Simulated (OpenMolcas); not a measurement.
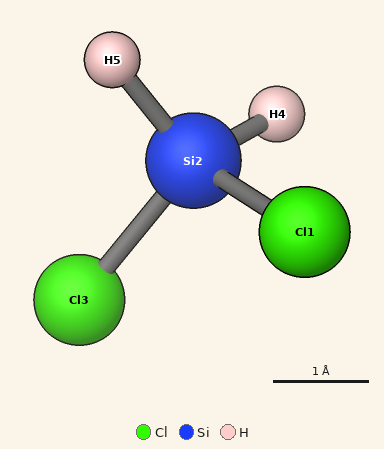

Figure 1. The structure (ball-and-stick view, seen at a tilt; atoms are numbered from 1 in the order of the input).

Excited-state calculation of SiH₂Cl₂ (part 1 of 3)

The run: excited-state calculation of SiH₂Cl₂, SMILES Cl[SiH2]Cl. Method and program: RASPT2/ANO-S-VDZ (OpenMolcas 26.06).

The geometry comes from this level: PBE0-D4/def2-TZVP.

Log:
```
--- Start Module: gateway ---

                                              &GATEWAY

                       available to each process: 1.9 GB of memory, 1 thread

++    Symmetry information:
      ---------------------

                    Character Table for C1

                             E
                    a        1  x, y, xy, Rz, z, xz, Ry, yz, Rx, I
--

++    Basis set information:
      ----------------------

      Basis set label: CL.ANO-S...4S3P.

      Electronic valence basis set:
      ------------------
      Associated Effective Charge  17.000000 au
      Associated Actual Charge     17.000000 au
      Nuclear Model: Point charge

      Shell  nPrim  nBasis  Cartesian Spherical Contaminant
         s      13       4        X
         p      10       3        X

      Basis set label: SI.ANO-S...4S3P.

      Electronic valence basis set:
      ------------------
      Associated Effective Charge  14.000000 au
      Associated Actual Charge     14.000000 au
      Nuclear Model: Point charge

      Shell  nPrim  nBasis  Cartesian Spherical Contaminant
         s      13       4        X
         p      10       3        X

      Basis set label: CL.ANO-S...4S3P.

      Electronic valence basis set:
      ------------------
      Associated Effective Charge  17.000000 au
      Associated Actual Charge     17.000000 au
      Nuclear Model: Point charge

      Shell  nPrim  nBasis  Cartesian Spherical Contaminant
         s      13       4        X
         p      10       3        X

      Basis set label: H.ANO-S...2S.

      Electronic valence basis set:
      ------------------
      Associated Effective Charge   1.000000 au
      Associated Actual Charge      1.000000 au
      Nuclear Model: Point charge

      Shell  nPrim  nBasis  Cartesian Spherical Contaminant
         s       7       2        X
--

++    Molecular structure info:
      -------------------------

                    ************************************************
                    **** Cartesian Coordinates / bohr, angstrom ****
                    ************************************************

     Center  Label                x              y              z                     x              y              z
        1      CL1             -1.957945      -0.743418       3.041136             -1.036100      -0.393400       1.609300
        2      SI2              0.258515      -0.135493      -0.054613              0.136800      -0.071700      -0.028900
        3      CL3             -1.510269       2.261624      -2.501997             -0.799200       1.196800      -1.324000
        4      H4               0.665184      -2.574185      -1.343973              0.352000      -1.362200      -0.711200
        5      H5               2.639003       1.051822       0.781213              1.396500       0.556600       0.413400

                    ***************************************
                    *    InterNuclear Distances / bohr    *
                    ***************************************

               1 CL1           2 SI2           3 CL3           4 H4            5 H5
    1 CL1      0.000000
    2 SI2      3.855636        0.000000
    3 CL3      6.321157        3.855445        0.000000
    4 H4       5.427863        2.788377        5.427584        0.000000
    5 H5       5.427897        2.788377        5.427665        4.643307        0.000000

                    *******************************************
                    *    InterNuclear Distances / angstrom    *
                    *******************************************

               1 CL1           2 SI2           3 CL3           4 H4            5 H5
    1 CL1      0.000000
    2 SI2      2.040315        0.000000
    3 CL3      3.345012        2.040214        0.000000
    4 H4       2.872301        1.475546        2.872154        0.000000
    5 H5       2.872320        1.475545        2.872197        2.457132        0.000000

                    **************************************
                    *    Valence Bond Angles / degree    *
                    **************************************
                          Atom centers                 Phi
                      4 H4       2 SI2      5 H5       112.74
--

            Nuclear Potential Energy            191.96342094 au

--- Stop Module: gateway /rc=_RC_ALL_IS_WELL_ ---

--- Start Module: seward ---

                                              &SEWARD

                       available to each process: 1.9 GB of memory, 1 thread

               SEWARD will generate:
                  Multipole Moment integrals up to order  2
                  Kinetic Energy integrals
                  Nuclear Attraction integrals (point charge)
                  One-Electron Hamiltonian integrals
                  Velocity integrals
                  Orbital angular momentum around ( -1.1079   0.4780   0.1677 )
                  Velocity quadrupole around ( -1.1079   0.4780   0.1677 )
                  Two-Electron Repulsion integrals

                   Integrals are discarded if absolute value <: 1.00E-14
                   Integral cutoff threshold is set to       <: 1.00E-16

            Nuclear Potential Energy            191.96342094 au

      Basis set specifications :
      Symmetry species         a
      Basis functions           43

--- Stop Module: seward /rc=_RC_ALL_IS_WELL_ ---
--- Module seward spent 1 second ---

--- Start Module: rasscf ---

                                              &RASSCF

                       available to each process: 1.9 GB of memory, 1 thread

      Header of the ONEINT file:
      --------------------------

      OrdInt status: non-squared

      Cartesian coordinates in angstrom:
      -----------------------------------------------------
      No.  Label        X            Y            Z
      -----------------------------------------------------
       1   CL1       -1.03610000  -0.39340000   1.60930000
       2   SI2        0.13680000  -0.07170000  -0.02890000
       3   CL3       -0.79920000   1.19680000  -1.32400000
       4   H4         0.35200000  -1.36220000  -0.71120000
       5   H5         1.39650000   0.55660000   0.41340000
      -----------------------------------------------------
      Nuclear repulsion energy =  191.96342094

++    Wave function specifications:
      -----------------------------

      Number of closed shell electrons          44
      Number of electrons in active shells       6
      Max number of holes in RAS1 space          2
      Max nr of electrons in RAS3 space          2
      Number of inactive orbitals               22
      Number of active orbitals                  8
      Number of secondary orbitals              13
      Spin quantum number                      0.0
      State symmetry                             1
--

++    Orbital specifications:
      -----------------------

      Symmetry species                           1
                                                 a
      Frozen orbitals                            0
      Inactive orbitals                         22
      Active orbitals                            8
      RAS1 orbitals                              2
      RAS2 orbitals                              3
      RAS3 orbitals                              3
      Secondary orbitals                        13
      Deleted orbitals                           0
      Number of basis functions                 43
--

++    CI expansion specifications:
      ----------------------------

      Number of CSFs                           445
      Number of spin combinations              606
      Number of determinants                  1182
      Number of root(s) required                 2
      Root chosen for geometry opt.              2
      CI roots used                              1     2
      weights                                0.500 0.500
      highest root included in the CI            2
      max. size of the explicit Hamiltonian    200
--

++    Optimization specifications:
      ----------------------------

      RASSCF algorithm: Conventional
      Maximum number of macro iterations       200
      Maximum number of SX iterations          100
      Threshold for RASSCF energy            1.000E-08
      Threshold for max MO rotation          1.000E-01
      Threshold for max BLB element          1.000E-04
      Level shift parameter                  5.000E-01
      Make Quasi-Newton update
--

      The MO-coefficients are taken from the file:
      step2.RasOrb
      Title: RASSCF average (pseudo-natural) orbitals

      Total molecular charge    0.00

      ************************************************************************************************************************
      *                                            Wave function control section                                             *
      ************************************************************************************************************************

                                         RASSCF iterations: Energy and convergence statistics
                                         ----------------------------------------------------

          iter iter root      energy       change     param      element    value   shift minimum  type update hh:mm:ss
 Nr of preliminary CI iterations:   4
      Total energies have been shifted. Add                -1000.00 au
        1   1    8    0  -208.96315934    0.00E+00   3.76E-01*  24  26 1  2.30E-03*  0.79   0.00    SX    NO    0:00:00
        2   3    8    0  -208.96486523   -1.71E-03* -2.57E-01*  24  36 1 -3.15E-03*  0.78   0.00    SX    NO    0:00:00
        3   3    8    0  -208.96653450   -1.67E-03*  1.78E-01*  24  36 1 -4.16E-03*  0.77   0.00    SX    NO    0:00:00
        4   3    8    0  -208.96753197   -9.97E-04* -1.12E-01*  24  36 1 -2.66E-03*  0.77   0.00    SX    NO    0:00:00
        5   3    8    0  -208.96798814   -4.56E-04* -1.11E-01*  24  26 1  1.89E-03*  0.77   2.50    LS   YES    0:00:00
        6   3    8    0  -208.96825026   -2.62E-04* -6.69E-02   24  26 1  1.89E-03*  0.76   1.76    LS   YES    0:00:00
        7   3    8    0  -208.96831011   -5.98E-05* -6.26E-02   24  26 1  1.89E-03*  0.76   1.30    QN   YES    0:00:00
        8   4    8    0  -208.96839804   -8.79E-05* -2.50E-01*  24  26 1  1.88E-03*  0.76   2.50    QN   YES    0:00:00
        9   4    8    0  -208.96867643   -2.78E-04* -1.81E-01*  24  26 1  1.82E-03*  0.76   1.64    QN   YES    0:00:00
       10   4    7    0  -208.96877384   -9.74E-05*  4.10E-02   24  26 1  1.76E-03*  0.75   1.17    QN   YES    0:00:00
       11   3    7    0  -208.96880719   -3.34E-05*  4.53E-02   24  26 1  1.73E-03*  0.75   2.27    LS   YES    0:00:00
       12   4    7    0  -208.96882176   -1.46E-05* -1.72E-02   24  26 1  1.70E-03*  0.74   1.11    QN   YES    0:00:00
       13   4    7    0  -208.96883798   -1.62E-05*  9.35E-03   24  26 1  1.68E-03*  0.74   1.82    QN   YES    0:00:00
       14   4    7    0  -208.96885089   -1.29E-05*  1.14E-02   24  26 1  1.65E-03*  0.74   1.64    QN   YES    0:00:00
       15   4    7    0  -208.96886144   -1.05E-05*  2.50E-02   24  26 1  1.60E-03*  0.74   2.50    QN   YES    0:00:00
       16   5    7    0  -208.96888194   -2.05E-05*  3.33E-02   24  26 1  1.50E-03*  0.73   2.24    QN   YES    0:00:00
       17   5    7    0  -208.96890960   -2.77E-05*  3.90E-02   24  26 1  1.33E-03*  0.71   2.31    LS   YES    0:00:00
       18   5    8    0  -208.96891941   -9.81E-06* -6.19E-03   24  36 1  1.38E-03*  0.68   0.91    QN   YES    0:00:00
       19   4    8    0  -208.96894284   -2.34E-05* -8.89E-03   24  26 1  1.08E-03*  0.68   2.50    LS   YES    0:00:00
       20   4    8    0  -208.96896480   -2.20E-05*  9.74E-03   24  26 1  1.02E-03*  0.67   2.02    QN   YES    0:00:00
       21   5    8    0  -208.96898760   -2.28E-05*  1.15E-02   24  26 1  8.40E-04*  0.64   1.59    QN   YES    0:00:00
       22   5    9    0  -208.96900493   -1.73E-05*  2.55E-02   23  26 1  8.31E-04*  0.60   2.02    QN   YES    0:00:00
       23   5    9    0  -208.96902327   -1.83E-05* -2.71E-02   23  26 1  9.41E-04*  0.56   1.66    QN   YES    0:00:00
       24   5    9    0  -208.96903630   -1.30E-05* -2.49E-02   23  26 1  1.02E-03*  0.54   1.92    QN   YES    0:00:00
       25   4    9    0  -208.96904679   -1.05E-05* -1.40E-02   23  26 1  1.10E-03*  0.52   1.74    QN   YES    0:00:00
       26   4    9    0  -208.96905445   -7.66E-06* -8.08E-03   23  26 1  1.17E-03*  0.51   1.76    QN   YES    0:00:00
       27   4    9    0  -208.96906039   -5.94E-06* -5.71E-03   23  26 1  1.25E-03*  0.50   1.86    QN   YES    0:00:00
       28   4    9    0  -208.96906697   -6.58E-06* -5.57E-03   23  26 1  1.36E-03*  0.49   2.12    QN   YES    0:00:00
       29   5   10    0  -208.96907836   -1.14E-05* -1.10E-02   23  26 1  1.59E-03*  0.47   2.36    QN   YES    0:00:00
       30   5   10    0  -208.96910078   -2.24E-05* -2.19E-02   23  26 1  2.06E-03*  0.43   2.50    QN   YES    0:00:00
       31   5   11    0  -208.96913818   -3.74E-05* -2.27E-02   23  26 1  2.76E-03*  0.42   2.50    QN   YES    0:00:00
       32   5   11    0  -208.96918408   -4.59E-05* -2.90E-02   23  26 1  3.28E-03*  0.42   2.50    LS   YES    0:00:00
       33   5   12    0  -208.96916472    1.94E-05*  1.41E-02   23  26 1  3.26E-03*  0.42   0.32    QN   YES    0:00:00
       34   5   11    0  -208.96925616   -9.14E-05* -6.18E-02   18  31 1  3.81E-03*  0.42   2.42    QN   YES    0:00:00
       35   5   11    0  -208.96937892   -1.23E-04* -1.88E-02   23  26 1  4.57E-03*  0.42   0.77    QN   YES    0:00:00
       36   5   12    0  -208.96950340   -1.24E-04* -1.41E-01*  23  26 1  4.71E-03*  0.42   2.50    QN   YES    0:00:00
       37   6   17    0  -208.96830244    1.20E-03* -5.47E-02   24  26 1 -8.96E-03*  0.42   0.31    LS   YES    0:00:00
       38   5   16    0  -208.96948801   -1.19E-03* -3.52E-02   18  32 1 -6.86E-03*  0.42   1.62    QN   YES    0:00:00
       39   4   14    0  -208.96977715   -2.89E-04*  4.60E-02   24  30 1 -4.43E-03*  0.42   0.75    QN   YES    0:00:00
       40   4   13    0  -208.96993986   -1.63E-04* -4.30E-02   18  31 1 -5.43E-03*  0.42   1.44    QN   YES    0:00:00
       41   5   15    0  -208.97016096   -2.21E-04* -5.12E-02   18  31 1 -4.06E-03*  0.42   2.50    LS   YES    0:00:00
       42   5   16    0  -208.97018176   -2.08E-05* -6.39E-02   14  31 1 -3.97E-03*  0.42   0.52    QN   YES    0:00:00
       43   5   15    0  -208.97037050   -1.89E-04* -9.02E-02   16  42 1 -3.55E-03*  0.43   2.39    QN   YES    0:00:00
       44   5   14    0  -208.97060133   -2.31E-04* -4.28E-02   24  30 1 -2.88E-03*  0.44   1.34    QN   YES    0:00:00
       45   4   13    0  -208.97069712   -9.58E-05*  3.36E-02   24  30 1 -2.01E-03*  0.44   1.75    QN   YES    0:00:00
       46   4   14    0  -208.97076914   -7.20E-05*  1.63E-02   23  41 1  1.02E-03*  0.43   1.37    QN   YES    0:00:00
       47   4   14    0  -208.97081140   -4.23E-05*  1.17E-02   23  41 1  1.05E-03*  0.43   1.22    QN   YES    0:00:00
       48   4   13    0  -208.97082975   -1.83E-05*  2.17E-02   25  31 1 -6.51E-04*  0.43   1.29    QN   YES    0:00:00
       49   4   12    0  -208.97083888   -9.13E-06*  1.92E-02   23  30 1 -5.83E-04*  0.43   1.27    QN   YES    0:00:00
       50   4   11    0  -208.97084365   -4.76E-06* -1.85E-02   23  30 1 -6.02E-04*  0.43   1.91    QN   YES    0:00:00
       51   4   12    0  -208.97084814   -4.49E-06* -9.51E-03   23  30 1 -5.89E-04*  0.43   1.58    QN   YES    0:00:00
       52   4   12    0  -208.97085193   -3.79E-06* -1.36E-02   23  30 1 -5.57E-04*  0.43   2.50    LS   YES    0:00:00
       53   5   12    0  -208.97085264   -7.11E-07*  1.01E-02   23  30 1 -5.10E-04*  0.43   0.62    QN   YES    0:00:00
       54   4   12    0  -208.97085673   -4.09E-06* -1.96E-02   23  30 1 -4.52E-04*  0.42   2.50    QN   YES    0:00:00
       55   5   11    0  -208.97086458   -7.85E-06* -1.26E-02   18  32 1  2.80E-04*  0.42   1.35    QN   YES    0:00:00
       56   4   11    0  -208.97086864   -4.06E-06* -1.79E-02   25  31 1 -3.19E-04*  0.42   2.50    LS   YES    0:00:00
       57   5   12    0  -208.97086852    1.25E-07* -7.75E-03   25  31 1 -5.61E-04*  0.42   0.46    QN   YES    0:00:00
       58   4   12    0  -208.97087146   -2.94E-06*  1.85E-02   20  34 1  4.71E-04*  0.42   2.50    QN   YES    0:00:00
       59   4   11    0  -208.97087633   -4.87E-06*  1.07E-02   24  30 1  3.18E-04*  0.42   1.16    QN   YES    0:00:00
       60   4   11    0  -208.97087912   -2.79E-06*  3.54E-02   24  30 1  3.16E-04*  0.42   2.50    QN   YES    0:00:00
       61   5   12    0  -208.97088543   -6.31E-06*  2.26E-02   27  32 1 -3.46E-04*  0.43   1.43    QN   YES    0:00:00
       62   5   12    0  -208.97088920   -3.77E-06*  3.17E-02   27  32 1 -3.52E-04*  0.43   2.50    LS   YES    0:00:00
       63   5   12    0  -208.97089087   -1.67E-06* -7.60E-03   27  32 1 -3.60E-04*  0.43   0.94    QN   YES    0:00:00
       64   4   11    0  -208.97089510   -4.23E-06* -1.11E-02   20  34 1 -3.89E-04*  0.43   2.50    LS   YES    0:00:00
       65   4   11    0  -208.97089841   -3.32E-06*  7.76E-03   23  36 1  3.80E-04*  0.43   1.51    QN   YES    0:00:00
       66   4   10    0  -208.97090064   -2.23E-06*  1.15E-02   18  32 1  3.31E-04*  0.43   1.43    QN   YES    0:00:00
       67   4   10    0  -208.97090196   -1.32E-06* -4.43E-03   18  32 1  1.84E-04*  0.43   1.28    QN   YES    0:00:00
       68   4   10    0  -208.97090242   -4.56E-07*  1.55E-03   18  35 1  6.59E-05   0.43   1.25    QN   YES    0:00:00
       69   4    9    0  -208.97090255   -1.30E-07* -4.74E-04   23  41 1 -6.14E-05   0.43   1.11    QN   YES    0:00:00
       70   3    9    0  -208.97090257   -2.79E-08* -7.09E-04   23  30 1  3.24E-05   0.43   2.50    LS   YES    0:00:00
       71   3    8    0  -208.97090258   -2.10E-09  -2.67E-04   23  30 1  3.44E-05   0.43   0.52    QN   YES    0:00:00
      Convergence after 71 iterations
       72   3    8    0  -208.97090259   -1.74E-08* -2.67E-04   23  30 1  2.87E-05   0.43   0.52    QN   YES    0:00:00

      ************************************************************************************************************************
                                                      Wave function printout:
                       occupation of active orbitals, and spin coupling of open shells (u,d: Spin up or down)
      ************************************************************************************************************************

      Note: transformation to natural orbitals
      has been made, which may change the order of the CSFs.

      printout of CI-coefficients larger than  0.05 for root  1
      energy=   -1209.119307
      conf/sym  11111111     Coeff  Weight
             1  22200000   0.92358 0.85300
             3  2u2d0000  -0.06966 0.00485
             4  u22d0000   0.31767 0.10091
            18  2u20000d   0.12470 0.01555
            32  u2du0d00   0.07617 0.00580
            85  22000200  -0.05320 0.00283

      printout of CI-coefficients larger than  0.05 for root  2
      energy=   -1208.822498
      conf/sym  11111111     Coeff  Weight
            15  2u20d000  -0.92347 0.85279
            35  202ud000   0.07087 0.00502
            39  ud2ud000  -0.07704 0.00593
            55  uu2dd000   0.31485 0.09913
            94  2ud0ud00  -0.05052 0.00255
           234  2uu0d0d0  -0.05441 0.00296
           281  uududd00  -0.05439 0.00296
           300  2u00d200  -0.06178 0.00382

      Natural orbitals and occupation numbers for root  1
      sym 1:   1.972424   1.994703   1.979262   0.019904   0.002528   0.026505   0.000327   0.004347
```

Cost: the OpenMolcas run behind this (5 atoms in its input) took 28 s of wall time on one thread of Intel Xeon Platinum 8259CL (Skylake/Cascade Lake). The command was `pymolcas step14.inp > step14.log`. The host was shared with other jobs, which can slow a run.
